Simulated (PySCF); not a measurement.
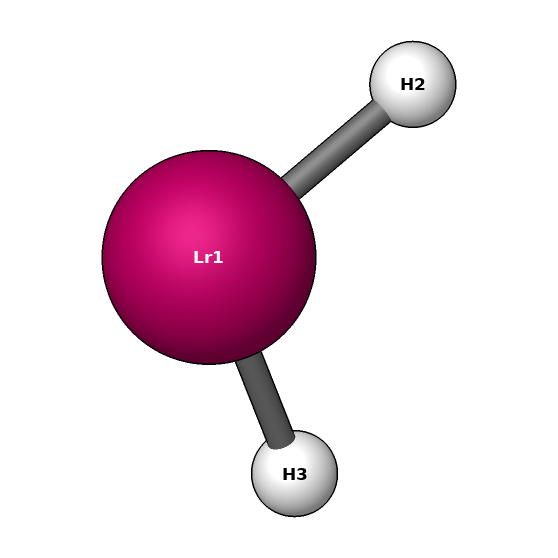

The questions are on atomic polar tensor charges. Charge +1, singlet. The geometry was computed by an optimisation with PBE0/RSC97/def2-TZVP with core potentials. Level of theory: RKS-based PBE0, Lr Stuttgart RSC 1997 with ECP60, H def2-TZVP; scalar-relativistic core potentials; density fitting (PySCF 2.14.0).

List the atomic polar tensor charges.

```json
{"atom": "Lr1", "value (e)": "1.57"}
{"atom": "H2", "value (e)": "−0.28"}
{"atom": "H3", "value (e)": "−0.28"}
```

The search tried a few shapes and spins; others may lie lower.

Timing: the PySCF run behind this (3 atoms in its input) took 20 s on 4 threads (processor not recorded).
